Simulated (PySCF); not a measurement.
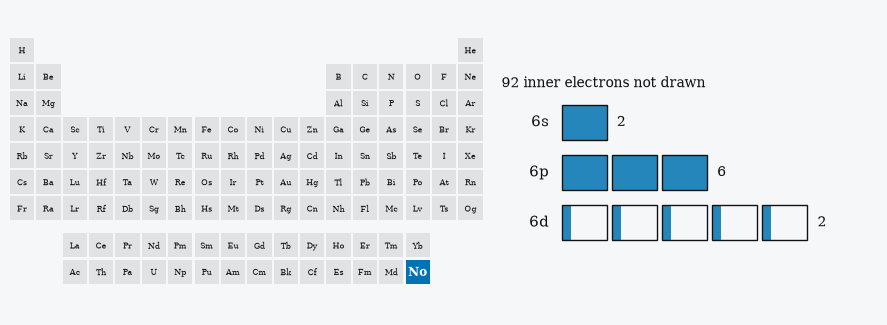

Figure 1. Left, the place of nobelium in the periodic table; right, the outer shells of the nominal configuration: a box for each of the 2l + 1 orbitals, shaded by the share of the shell that is filled, with the electron count at the right.

Run report: No, atomic calculation

System: No, configuration 1s2 2s2 2p6 3s2 3p6 3d10 4s2 4p6 4d10 4f14 5s2 5p6 5d10 5f14 6s2 6p6 6d2, multiplicity 3.
Method: unrestricted PBE0, cc-pVDZ-X2C, spin-free X2C-1e, Gaussian nucleus (PySCF).

## Key numbers

| quantity | value |
| --- | --- |
| outcome | converged |
| total energy | −36580.6840 hartree |
| ⟨S²⟩ | 2.002 |
| ⟨L²⟩ | 12.03 |
| SCF iterations | 7 |
| hardware | 1 CPU thread, shared host |
| CPU time | 7.3 s (integrals apart) |

## Remarks

The driver held the occupations shell by shell, and empty s levels lie below the filled 6d. The script shown fixes the counts by irreducible representation only, so by itself it can fall to another configuration. This is not the ground configuration of the species.

## The input
```python
from pyscf import gto, scf, dft, mp, cc
import basis_set_exchange as bse
mol = gto.M(atom="No 0 0 0", charge=0, spin=2, symmetry="D2h",
            basis=gto.basis.parse(bse.get_basis("cc-pVDZ-X2C", elements=["No"], fmt="nwchem")),
            nucmod="G")
mf = dft.UKS(mol, xc="PBE0").sfx2c1e()
mf.irrep_nelec = {'Ag': (13, 12), 'B1g': (4, 3), 'B2g': (3, 3), 'B3g': (3, 3), 'Au': (2, 2), 'B1u': (9, 9), 'B2u': (9, 9), 'B3u': (9, 9)}
mf.kernel()
```

The script is an equivalent of what the driver set up; the driver started from orbitals of its own, so the log can be shorter than this script's would be, and it computed the properties (radii, ⟨L²⟩, response) afterwards. It held the occupations shell by shell, which the script's counts by irreducible representation don't always enforce.

## The program's output (extracts)
```
damping factor = 0
level_shift factor = 0
DIIS = <class 'pyscf.scf.diis.CDIIS'>
diis_start_cycle = 1
diis_space = 10
diis_damp = 0
SCF conv_tol = 1e-09
SCF conv_tol_grad = None
number electrons alpha = 52  beta = 50
XC functionals = PBE0
    C. Adamo and V. Barone.,  J. Chem. Phys. 110, 6158 (1999)
    M. Ernzerhof and G. E. Scuseria.,  J. Chem. Phys. 110, 5029 (1999)
cycle= 1 E= -36580.6793978201  delta_E= -0.0117  |g|= 0.19  |ddm|= 0.222
cycle= 2 E= -36580.6664749903  delta_E= 0.0129  |g|= 0.367  |ddm|= 0.211
cycle= 3 E= -36580.6839885405  delta_E= -0.0175  |g|= 0.00566  |ddm|= 0.128
cycle= 4 E= -36580.6839922465  delta_E= -3.71e-06  |g|= 0.00181  |ddm|= 0.00702
cycle= 5 E= -36580.6839929109  delta_E= -6.64e-07  |g|= 0.000184  |ddm|= 0.00169
cycle= 6 E= -36580.6839929283  delta_E= -1.74e-08  |g|= 2.77e-05  |ddm|= 0.000622
cycle= 7 E= -36580.6839929286  delta_E= -3.49e-10  |g|= 1.26e-06  |ddm|= 0.000104
converged SCF energy = -36580.6839929286  <S^2> = 2.0023605  2S+1 = 3.0015732
```

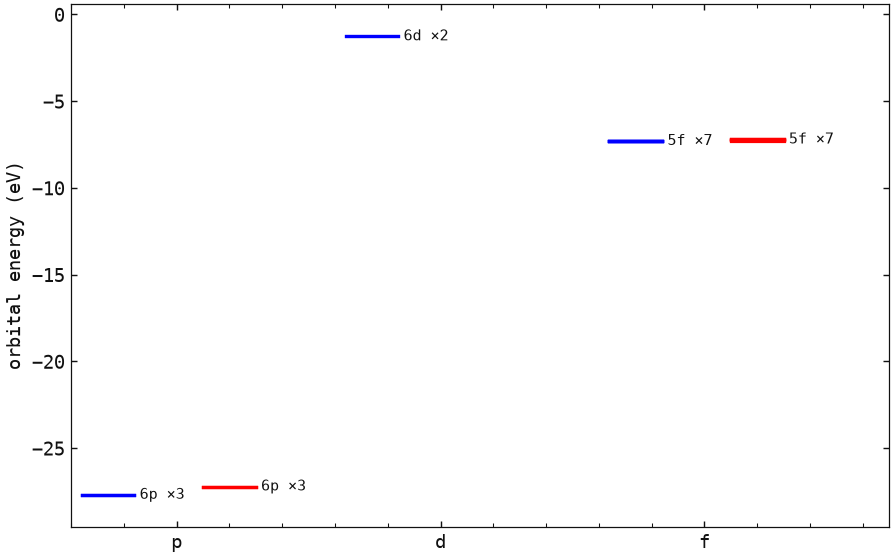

Figure 2. Orbital energies of the mean field, from the top down to −27.7 eV, by angular momentum, α spin at the left of each column and β at the right; ×n counts the orbitals under one label. Empty levels that the record names by l alone aren't drawn. The highest filled orbital is 6d α at −1.27 eV, the lowest empty one s α at −3.40 eV.
